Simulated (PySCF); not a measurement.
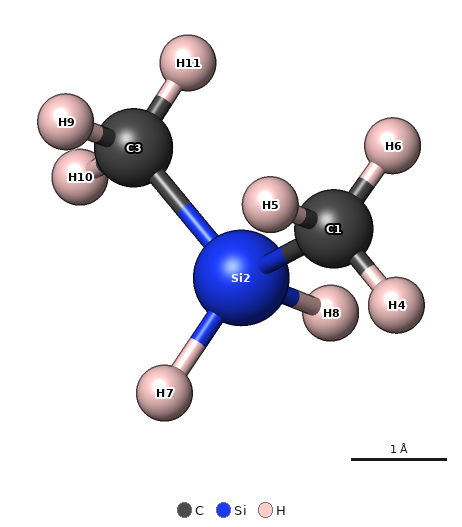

**Figure 1.** The structure (ball-and-stick view, seen at a tilt; atoms are numbered from 1 in the order of the input).

# Single-point calculation of C2H8Si

The run: single-point calculation of C2H8Si. Method and program: RPA (PBE)/6-311G**, RKS (PySCF 2.14.0).

The geometry comes from this level: PBE0-D4/def2-TZVP.

**Input (job.py)**
```python
from pyscf import gto, dft
from pyscf.gw.rpa import RPA

molecule = gto.Mole()
molecule.atom = [
    ('C', (-1.050200, 0.967200, -0.661200)),
    ('Si', (-0.309200, -0.653200, -0.087600)),
    ('C', (1.346600, -0.392300, 0.745700)),
    ('H', (-2.015800, 0.806900, -1.146100)),
    ('H', (-0.391700, 1.464600, -1.377800)),
    ('H', (-1.204900, 1.644900, 0.182100)),
    ('H', (-0.139900, -1.564200, -1.256100)),
    ('H', (-1.245100, -1.319300, 0.863300)),
    ('H', (2.058200, 0.075200, 0.060400)),
    ('H', (1.772600, -1.342000, 1.077400)),
    ('H', (1.244800, 0.255200, 1.620300)),
]
molecule.basis = '6-311g**'
molecule.max_memory = 1860
molecule.verbose = 3
molecule.build()

myscf = dft.RKS(molecule)
myscf.xc = 'pbe'
myscf.grids.level = 4
myscf.conv_tol = 1e-10
myscf.kernel()
if not myscf.converged:
    myscf = myscf.newton().run(myscf.mo_coeff, myscf.mo_occ)

rpa = RPA(myscf, frozen=7)
rpa.kernel()
e_exx = myscf.to_hf().energy_tot(myscf.make_rdm1())
e_final = e_exx + rpa.e_corr
print('E(%s) = %.9f' % ('PBE', e_final))
```

Launched with:
```bash
OMP_NUM_THREADS=1 python job.py
```

**What the program printed**
```
converged SCF energy = -370.281877561103
KeyError: '6311gststrifit'
```

**Outcome**

| quantity | value |
| --- | --- |
| outcome | refused by the program |
| SCF energy | −370.281878 hartree |
| basis functions | 110 |
| HOMO of the SCF reference | −7.52 eV |
| LUMO of the SCF reference | 0.45 eV |
| hardware | 1 thread of Arm Neoverse V2, 24 GiB of memory available, shared host |

**Diagnosis**

The field converged, but a later step was refused: “KeyError”

Timing: the PySCF run behind this (11 atoms in its input) lasted 14 s of wall time on one thread of Arm Neoverse V2. The machine was shared, so the time is rough.
